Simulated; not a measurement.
## Single-point calculation, with input and output: CdSe

The run: single-point calculation of CdSe (P6₃mc, 4 atoms in the cell). Method and program: DFT, PBE, plane waves, PAW, no spin polarisation.

The structure was built on a prototype by a generator. The geometry comes from this level: r2SCAN (a point of a series of strains). It belongs to a series of runs on one base structure; here: uniaxial_z strain +3.0%.

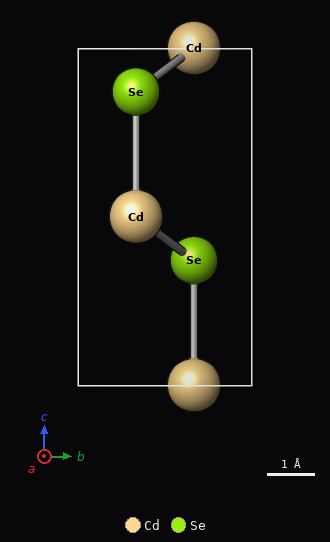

Figure 1. The structure as given in the input (ball-and-stick view of the cell of the calculation, along the a axis). An atom can appear more than once, as a periodic image. Near neighbours in the periodic cell (some may lie outside the picture): Cd has 4 Se at 2.68 to 2.70 Å; Se has 4 Cd at 2.68 to 2.70 Å.

Key numbers

| quantity | value |
| --- | --- |
| outcome | converged |
| space group (tolerance 0.01 Å) | P6₃mc (186) |
| electrons treated | 72 |
| free energy | −27449.5806 eV |
| Fermi energy | 6.999 eV |
| band gap | 0.49 eV |
| pressure | 0.01 GPa |
| largest force (length of the vector) | 0.004 eV/Å |
| hardware | 2 threads of AMD EPYC (Zen 3), 1656 GiB of memory available, shared host |
| wall time | 11 s (CPU time 22 s) |
| peak memory | 0.62 GiB |

Input
```yaml
crystal:
  lattice:
    - [4.3407236653, 0.0, 0.0]
    - [-2.1703618326, 3.759176965, 0.0]
    - [0.0, 0.0, 7.2889453619]
  atoms:
    - { symbol: Cd, position: [0.3333333333, 0.6666666667, 0.0023289217] }
    - { symbol: Cd, position: [0.6666666667, 0.3333333333, 0.5023289217] }
    - { symbol: Se, position: [0.3333333333, 0.6666666667, 0.3726710783] }
    - { symbol: Se, position: [0.6666666667, 0.3333333333, 0.8726710783] }
kpoints:
  mp_grid: { grid: [12, 12, 4] }
  band_path:
    path:
      - [0.0, 0.0, 0.0]
      - [0.5, 0.0, 0.0]
      - [0.3333333333, 0.3333333333, 0.0]
      - [0.0, 0.0, 0.5]
      - [0.5, 0.0, 0.5]
      - [0.3333333333, 0.3333333333, 0.5]
    npoints: 1
hamiltonian:
  xc: pbe
scf:
  occupations: { method: fermi_dirac, width: 0.02 }
  n_extra_bands: 5
output:
  forces: true
  stress: true
  eigenvalues: true
  write_density: true
  write_potential: true
  elf: true
  volumetric_format: npy
```

Command:
```bash
dft run input.yaml --threads 2 --pin off --max-ram 29491MiB --backend cpu --events-out ev --progress --plain --runs-dir out
```

The program's output
```
scf.n_extra_bands = 5 over 36 filled bands (N_el = 72.0): the run solves 41 bands
Engine: dft, x86_64-unknown-linux-gnu
Pseudopotentials: kind: paw
Pseudopotential: Cd, paw, valence charge 20, recommended cutoff 420 eV (normal), Cd.paw
Pseudopotential: Se, paw, valence charge 16, recommended cutoff 420 eV (normal), Se.paw
Functional definition: PBE
  parameter kappa = 0.804
  parameter beta = 0.06672455060314922
  exchange = pbe_x(kappa = kappa, mu = beta*pi^2/3)
  correlation = pbe_c(beta = beta)
Crystal: 4 atoms, lattice volume = 118.938 Å³
Basis set: ecut = 420 eV, 2347 PW (Γ), exchange–correlation on 60×60×100 points (8 copies of the dense FFT grid, shifted against one another)
Bands: 41, of which v1, the nominal top of the filled ones, is band 36 counted from 1 (35 counted from 0)
Symmetry: 12 space group operations
Space group: P63mc (ITA 186), of the structure as read, at distance tolerance 4.9e-5 Å
k-points: 57 of 576 (time reversal used)
Non-local potential: Cd, projectors of the file, l = 0: 3, l = 1: 2, l = 2: 2, l = 3: 1
Non-local potential: Se, projectors of the file, l = 0: 2, l = 1: 2, l = 2: 3, l = 3: 1
PAW form: soft (Blöchl's): semilocal exchange-correlation on the pseudo side does not see the compensation charge
PAW one-centre angular grid: Cd, 590 points (default); XC on 64 Gauss nodes
PAW one-centre angular grid: Se, 590 points (default); XC on 64 Gauss nodes
Initial density: superposition of atomic densities (neutral atoms: chi_scale 0, normalization atom), corrected by the library's trained network
Initial wavefunctions: pseudopotential atomic-orbital guess
Functional: x = pbe(κ = 0.804, μ = 0.2195149727645171), c = pbe(β = 0.06672455060314922)
SCF iter   1: F=—  HF=-27449.579657 eV  |F-HF|=—  |Δ(HF+E_count)|=         —  Δρ=1.05e-3  dr2=2.75e-3  ethr=1.77e-3  ⟨swp⟩=6.3  Hψ=8389  notcnv=0
preconditioner: auto → Resta (q_TF=auto, 2.509 Å⁻¹)  ε∞=4.5  [insulator: Δε(μ)=0.475 eV  Ē_g=10.861 eV  σ=0.020 eV  W_gap=1.00  n_scr=34 (ndim 8)  ℏωp=20.4 eV  f_vac=0.220  D(μ)=0.00/eV (n_scr^D=0)  ε∞_Penn≈4.5]
SCF iter   2: F=—  HF=-27449.580527 eV  |F-HF|=—  |Δ(HF+E_count)|=   8.70e-4  Δρ=5.73e-4  dr2=7.60e-4  ethr=3.82e-6  ⟨swp⟩=2.0  Hψ=4047  notcnv=0  defer=54
SCF iter   3: F=—  HF=-27449.580554 eV  |F-HF|=—  |Δ(HF+E_count)|=   2.71e-5  Δρ=2.10e-4  dr2=5.14e-5  ethr=1.06e-6  ⟨swp⟩=2.0  Hψ=3767  notcnv=0  defer=54
SCF iter   4: F=—  HF=-27449.580608 eV  |F-HF|=—  |Δ(HF+E_count)|=   5.41e-5  Δρ=1.10e-4  dr2=1.73e-5  ethr=7.14e-8  ⟨swp⟩=2.0  Hψ=3875  notcnv=0  defer=54
SCF iter   5: F=—  HF=-27449.580634 eV  |F-HF|=—  |Δ(HF+E_count)|=   2.58e-5  Δρ=4.51e-5  dr2=3.16e-6  ethr=2.41e-8  ⟨swp⟩=2.0  Hψ=3307  notcnv=0  defer=54
SCF iter   6: F=—  HF=-27449.580635 eV  |F-HF|=—  |Δ(HF+E_count)|=   1.16e-6  Δρ=1.22e-5  dr2=1.61e-7  ethr=4.40e-9  ⟨swp⟩=2.0  Hψ=3307  notcnv=0  defer=54
SCF iter   7: F=-27449.580636 eV  HF=-27449.580636 eV  |F-HF|=7.75e-10  |Δ(HF+E_count)|=   3.97e-7  Δρ=5.41e-6  dr2=2.81e-8  ethr=1.39e-10  ⟨swp⟩=11.3  Hψ=16002  notcnv=0
SCF 1 converged in 7 iterations: F = -27449.580636 eV  dr2 = 2.81e-8
  greatest PAW one-centre occupation: 1.000 electrons in one spin orbital (limit 2), on the Cd atom at site 1 (counted from 0), in its partial waves of l = 0
NSCF: frozen V_eff on 6 k-points
SCF converged after 7 iterations
Free energy (F): -27449.580636 eV
Harris-Foulkes:  -27449.580636 eV  (|F-HF|=7.75e-10)
Internal energy: -27449.580636 eV  (E = F + TS)
E sigma→0 (E₀):  -27449.580636 eV
Entropy (-TS):   -0.000000 eV (-0.000 meV/atom)
Fermi energy:    6.999121 eV
--- Per-component energies (eV) ---
  E_band       = -1826.722904
  E_kinetic    = 1245.586560
  E_local      = -13025.441529  (includes V_loc(G=0)·N_el)
  E_nonlocal   = -1124.279283
  E_hartree    = 6179.592874
  E_xc         = -561.034627
  E_vxc        = -638.411060  (∫ρ·V_xc dr)
  E_paw        = -11989.825804  (= ΣΔE_a)
  E_vpaw       = -643.381949  (= ΣTr[D̂ρ^β])
  E_aug_tail   = -0.001207  (compensation charges beyond the density's cutoff)
  E_ewald      = -8174.177620
  E_smearing   = -0.000000  (= −TS)
  E_closure    = -0.000000  (closes the sum)
  Σ components = -27449.580636   (vs F -27449.580636, Δ=0.00e0)
--- Forces (eV/Å), atoms counted from 1 ---
  atom   1  Cd     0.00000000     0.00000000     0.00355688
  atom   2  Cd    -0.00000000     0.00000000     0.00355688
  atom   3  Se     0.00000000     0.00000000    -0.00354137
  atom   4  Se    -0.00000000    -0.00000000    -0.00354137
  max |Σ_I F_I| component: 3.10e-5 eV/Å
--- Stress (GPa, compression-positive) ---
        0.426888      -0.000000      -0.000000
       -0.000000       0.426888      -0.000000
       -0.000000      -0.000000      -0.827194
  P = ⅓ Tr σ = 0.0089 GPa (0.089 kbar)
--- Band table (eV; the first three rows and the last of 57) ---
  k-point 0: bands = ["-94.8299", "-94.8299", "-55.8988", "-55.8988", "-55.8988", "-55.8988", "-55.8978", "-55.8976", "-39.8439", "-39.8438", "-39.8404", "-39.8404", "-39.8404", "-39.8404", "-39.8342", "-39.8342", "-39.8342", "-39.8342", "-5.5957", "-5.2802", "-1.0543", "-1.0418", "-1.0418", "-0.9843", "-0.9843", "-0.7590", "-0.7590", "-0.7120", "-0.7120", "-0.5056", "2.5788", "6.0926", "6.0926", "6.5807", "6.7431", "6.7431", "7.2360", "9.0411", "12.6240", "12.6816", "12.6816"]
  k-point 1: bands = ["-94.8299", "-94.8299", "-55.8988", "-55.8988", "-55.8988", "-55.8988", "-55.8977", "-55.8976", "-39.8438", "-39.8438", "-39.8404", "-39.8404", "-39.8404", "-39.8404", "-39.8342", "-39.8342", "-39.8342", "-39.8342", "-5.5497", "-5.3263", "-1.0348", "-1.0348", "-1.0135", "-0.9942", "-0.9942", "-0.7510", "-0.7510", "-0.7177", "-0.7177", "-0.6473", "3.0252", "5.4339", "6.1811", "6.1811", "6.6401", "6.6401", "8.2761", "9.0919", "12.3054", "12.7746", "12.7746"]
  k-point 2: bands = ["-94.8299", "-94.8299", "-55.8988", "-55.8988", "-55.8988", "-55.8988", "-55.8977", "-55.8977", "-39.8438", "-39.8438", "-39.8404", "-39.8404", "-39.8404", "-39.8404", "-39.8342", "-39.8342", "-39.8342", "-39.8342", "-5.4380", "-5.4380", "-1.0160", "-1.0160", "-1.0160", "-1.0160", "-0.8752", "-0.8752", "-0.7331", "-0.7331", "-0.7331", "-0.7331", "4.0962", "4.0962", "6.4034", "6.4034", "6.4034", "6.4034", "9.0291", "9.0291", "12.3997", "12.3997", "13.0694"]
  k-point 56: bands = ["-94.8299", "-94.8299", "-55.8990", "-55.8990", "-55.8989", "-55.8989", "-55.8977", "-55.8977", "-39.8438", "-39.8438", "-39.8405", "-39.8405", "-39.8404", "-39.8404", "-39.8342", "-39.8342", "-39.8342", "-39.8342", "-5.1831", "-5.1831", "-0.9164", "-0.9164", "-0.9103", "-0.9103", "-0.7533", "-0.7533", "-0.7513", "-0.7513", "-0.3631", "-0.3631", "2.8928", "2.8928", "4.5171", "4.5171", "5.6092", "5.6092", "10.2575", "10.2575", "12.3880", "12.3880", "12.9732"]
```

File bands.tsv
```
# k_distance	band_0	band_1	band_2	band_3	band_4	band_5	band_6	band_7	band_8	band_9	band_10	band_11	band_12	band_13	band_14	band_15	band_16	band_17	band_18	band_19	band_20	band_21	band_22	band_23	band_24	band_25	band_26	band_27	band_28	band_29	band_30	band_31	band_32	band_33	band_34	band_35	band_36	band_37	band_38	band_39	band_40
# fermi_ev = 6.999121
# lock_threshold_ev = 1e-6
# [0, 0, 0] at k_distance = 0.000000
# [0.5, 0, 0] at k_distance = 0.835713
# [0.3333333333, 0.3333333333, 0] at k_distance = 1.318212
# [0, 0, 0.5] at k_distance = 2.375089
# [0.5, 0, 0.5] at k_distance = 3.210802
# [0.3333333333, 0.3333333333, 0.5] at k_distance = 3.693301
# levels_relative_to = fermi_ev
# free_energy_ev = -27449.580636
# largest_residual_norms_ev = 6.904e-4 7.607e-4 8.942e-4 1.004e-3 1.162e-3 9.661e-4 9.683e-4 1.061e-3 1.551e-4 1.880e-4 1.261e-4 1.775e-4 1.941e-4 2.989e-4 1.342e-4 1.390e-4 1.491e-4 1.852e-4 2.532e-4 2.574e-4 1.860e-4 1.947e-4 2.078e-4 2.236e-4 1.732e-4 1.620e-4 1.387e-4 1.362e-4 1.885e-4 2.226e-4 7.585e-4 9.558e-4 1.159e-3 1.179e-3 1.359e-3 1.378e-3 6.857e-4 8.249e-4 9.373e-4 1.610e-3 1.297e-3
0.000000	-101.828979	-101.828977	-62.897954	-62.897954	-62.897926	-62.897926	-62.896882	-62.896725	-46.842972	-46.842914	-46.839554	-46.839554	-46.839536	-46.839536	-46.833320	-46.833320	-46.833309	-46.833309	-12.594857	-12.279305	-8.053413	-8.040905	-8.040905	-7.983460	-7.983460	-7.758138	-7.758138	-7.711115	-7.711115	-7.504752	-4.420312	-0.906472	-0.906472	-0.418380	-0.256041	-0.256041	0.236843	2.041986	5.624903	5.682434	5.682434
0.835713	-101.828974	-101.828973	-62.898137	-62.898113	-62.897997	-62.897967	-62.896812	-62.896757	-46.842918	-46.842899	-46.839599	-46.839581	-46.839552	-46.839525	-46.833334	-46.833331	-46.833261	-46.833259	-12.263557	-12.163337	-7.973231	-7.967561	-7.851537	-7.833100	-7.830193	-7.791278	-7.714717	-7.685664	-7.491428	-7.388805	-4.233754	-3.719507	-2.735068	-1.892304	-1.531620	-0.942834	2.752665	3.157385	4.381058	5.454548	6.121966
1.318212	-101.828973	-101.828973	-62.898084	-62.898084	-62.898080	-62.898047	-62.896792	-62.896792	-46.842904	-46.842904	-46.839591	-46.839591	-46.839563	-46.839529	-46.833304	-46.833302	-46.833286	-46.833286	-12.186731	-12.186731	-7.997175	-7.882501	-7.882501	-7.848350	-7.764558	-7.764558	-7.753548	-7.722813	-7.367325	-7.367325	-3.857353	-3.857353	-3.019757	-2.013571	-2.013571	-1.821092	3.927543	4.214800	4.214800	6.635233	6.635233
2.375089	-101.828978	-101.828978	-62.897939	-62.897939	-62.897939	-62.897939	-62.896810	-62.896810	-46.842942	-46.842942	-46.839546	-46.839546	-46.839546	-46.839546	-46.833314	-46.833314	-46.833314	-46.833314	-12.437163	-12.437163	-8.015105	-8.015105	-8.015105	-8.015105	-7.874294	-7.874294	-7.732238	-7.732238	-7.732238	-7.732238	-2.902899	-2.902899	-0.595716	-0.595716	-0.595716	-0.595716	2.030013	2.030013	5.400534	5.400534	6.070261
3.210802	-101.828974	-101.828974	-62.898125	-62.898125	-62.897991	-62.897991	-62.896789	-62.896789	-46.842909	-46.842909	-46.839590	-46.839590	-46.839540	-46.839540	-46.833333	-46.833333	-46.833260	-46.833260	-12.209305	-12.209305	-7.943721	-7.943721	-7.907469	-7.907469	-7.778681	-7.778681	-7.704806	-7.704806	-7.451904	-7.451904	-4.211404	-4.211404	-1.613974	-1.613974	-1.452084	-1.452084	2.545566	2.545566	4.565366	4.565366	7.226611
3.693301	-101.828973	-101.828973	-62.898080	-62.898080	-62.898057	-62.898057	-62.896775	-62.896775	-46.842904	-46.842904	-46.839588	-46.839588	-46.839544	-46.839544	-46.833303	-46.833303	-46.833286	-46.833286	-12.182174	-12.182174	-7.915562	-7.915562	-7.909402	-7.909402	-7.752382	-7.752382	-7.750401	-7.750401	-7.362259	-7.362259	-4.106337	-4.106337	-2.482045	-2.482045	-1.389928	-1.389928	3.258357	3.258357	5.388877	5.388877	5.974120
```

File rho_z.tsv
```
# z_ang	rho[e/angstrom^3]
# format = dft-planar-average/11
# lattice	4.340723665	-0.000000000	0.000000000
# lattice	-2.170361833	3.759176965	0.000000000
# lattice	0.000000000	0.000000000	7.288945362
# sites	4
# site	48	0.000000000	2.506117977	0.016975383
# site	48	2.170361833	1.253058988	3.661448064
# site	34	0.000000000	2.506117977	2.716379128
# site	34	2.170361833	1.253058988	6.360851809
0.000000	1.368033e0
0.145779	1.256193e0
0.291558	9.850694e-1
0.437337	6.618217e-1
0.583116	3.885118e-1
0.728895	2.112695e-1
0.874673	1.197375e-1
1.020452	7.932416e-2
1.166231	6.375329e-2
1.312010	6.117086e-2
1.457789	6.770773e-2
1.603568	8.223098e-2
1.749347	1.056656e-1
1.895126	1.386771e-1
2.040905	1.923108e-1
2.186684	2.983047e-1
2.332463	5.094559e-1
2.478241	8.495697e-1
2.624020	1.186424e0
2.769799	1.274275e0
2.915578	1.088058e0
3.061357	8.932948e-1
3.207136	8.963376e-1
3.352915	1.074534e0
3.498694	1.282242e0
3.644473	1.368033e0
3.790252	1.256193e0
3.936030	9.850694e-1
4.081809	6.618217e-1
4.227588	3.885118e-1
4.373367	2.112695e-1
4.519146	1.197375e-1
4.664925	7.932416e-2
4.810704	6.375329e-2
4.956483	6.117086e-2
5.102262	6.770773e-2
5.248041	8.223098e-2
5.393820	1.056656e-1
5.539598	1.386771e-1
5.685377	1.923108e-1
5.831156	2.983047e-1
5.976935	5.094559e-1
6.122714	8.495697e-1
6.268493	1.186424e0
6.414272	1.274275e0
6.560051	1.088058e0
6.705830	8.932948e-1
6.851609	8.963376e-1
6.997388	1.074534e0
7.143166	1.282242e0
```

File v_z.tsv
```
# z_ang	v_es[eV]	v_tot[eV]
# format = dft-planar-average/11
# xc	pbe
# density_cutoff_ev	1680
# datasets	Cd=:simpson_from_first_knot:soft	Se=:simpson_from_first_knot:soft
# lattice	4.340723665	-0.000000000	0.000000000
# lattice	-2.170361833	3.759176965	0.000000000
# lattice	0.000000000	0.000000000	7.288945362
# sites	4
# site	48	0.000000000	2.506117977	0.016975383
# site	48	2.170361833	1.253058988	3.661448064
# site	34	0.000000000	2.506117977	2.716379128
# site	34	2.170361833	1.253058988	6.360851809
0.000000	2.971007e0	-8.069638e0
0.145779	3.772159e0	-6.741033e0
0.291558	4.556684e0	-5.250006e0
0.437337	5.431384e0	-3.537756e0
0.583116	6.407911e0	-1.661570e0
0.728895	7.500313e0	3.471268e-1
0.874673	8.639946e0	2.324072e0
1.020452	9.638849e0	3.967711e0
1.166231	1.030066e1	4.848431e0
1.312010	1.065751e1	5.088520e0
1.457789	1.077337e1	5.095001e0
1.603568	1.062615e1	4.687255e0
1.749347	1.009421e1	3.667669e0
1.895126	9.087896e0	2.063567e0
2.040905	7.954297e0	3.087823e-1
2.186684	7.066949e0	-1.224291e0
2.332463	6.423477e0	-2.529373e0
2.478241	5.863770e0	-3.720911e0
2.624020	5.213609e0	-4.928241e0
2.769799	4.333104e0	-6.287198e0
2.915578	3.340021e0	-7.660561e0
3.061357	2.462111e0	-8.797085e0
3.207136	1.871153e0	-9.525569e0
3.352915	1.737655e0	-9.705759e0
3.498694	2.171648e0	-9.176462e0
3.644473	2.971007e0	-8.069638e0
3.790252	3.772159e0	-6.741033e0
3.936030	4.556684e0	-5.250006e0
4.081809	5.431384e0	-3.537756e0
4.227588	6.407911e0	-1.661570e0
4.373367	7.500313e0	3.471268e-1
4.519146	8.639946e0	2.324072e0
4.664925	9.638849e0	3.967711e0
4.810704	1.030066e1	4.848431e0
4.956483	1.065751e1	5.088520e0
5.102262	1.077337e1	5.095001e0
5.248041	1.062615e1	4.687255e0
5.393820	1.009421e1	3.667669e0
5.539598	9.087896e0	2.063567e0
5.685377	7.954297e0	3.087823e-1
5.831156	7.066949e0	-1.224291e0
5.976935	6.423477e0	-2.529373e0
6.122714	5.863770e0	-3.720911e0
6.268493	5.213609e0	-4.928241e0
6.414272	4.333104e0	-6.287198e0
6.560051	3.340021e0	-7.660561e0
6.705830	2.462111e0	-8.797085e0
6.851609	1.871153e0	-9.525569e0
6.997388	1.737655e0	-9.705759e0
7.143166	2.171648e0	-9.176462e0
```

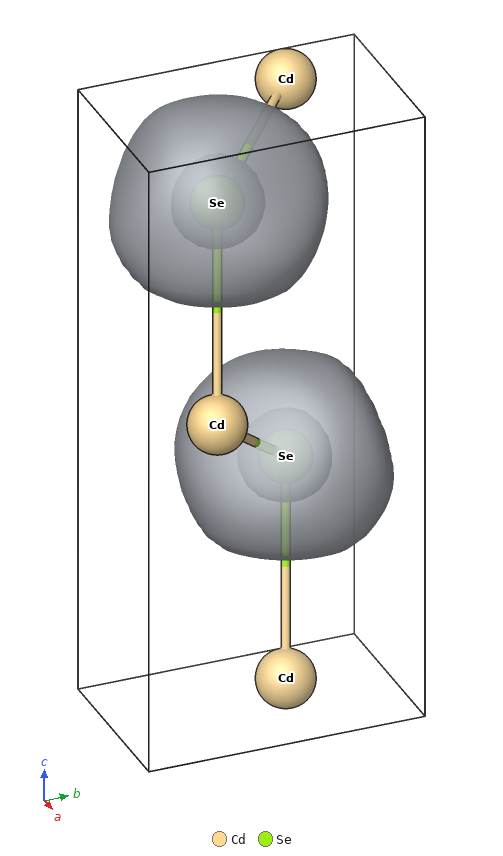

Figure 2. Isosurface of the electron localisation function at 0.65 (grey), seen slightly off an axis. Only the valence region is drawn (cores and ρ < 0.01 e/Å³ removed). Sticks mark near contacts. The outline is the cell set on symmetry axes. Values along the shortest contacts: Cd–Se (2.68 Å): the ELF peaks at about 0.80 in the valence shell of Se, 0.9 Å from its nucleus, and drops to about 0.15 between the two atoms. Core electrons are frozen (PAW), so the fields are smoothed inside the atomic spheres.

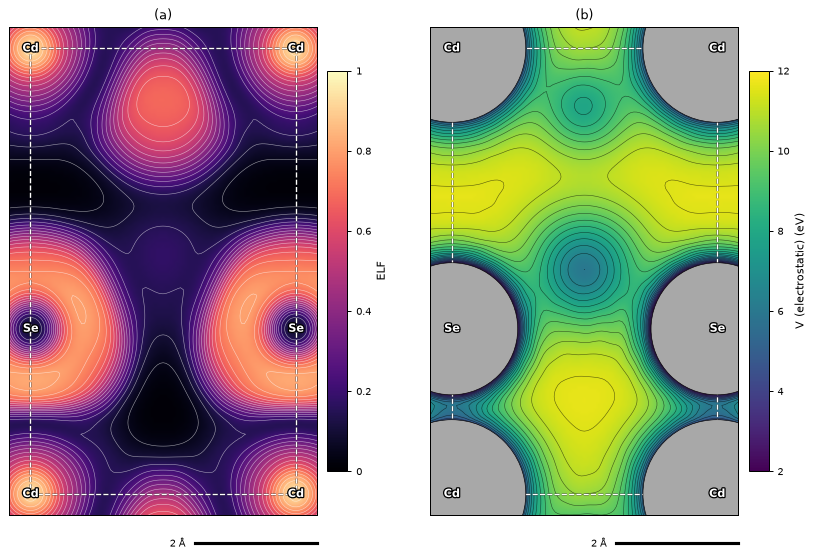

Figure 3. (a) electron localisation function; (b) electrostatic potential (local pseudopotential plus Hartree) felt by an electron on the (100) plane of the conventional cell. Grey discs, where drawn, cover atomic cores. The section cuts through Cd and Se sites. Cd–Se (2.70 Å): the ELF peaks at about 0.80 in the valence shell of Se, 0.8 Å from its nucleus, and drops to about 0.15 between the two atoms. The strong features right at Cd lie inside the PAW spheres (semicore, d or f shells) and say nothing about bonding. Outside the cores the potential energy rises away from the atoms and is highest about 2.4 Å from the nearest atoms; outside the discs it spans about 9 eV, and its zero is arbitrary.
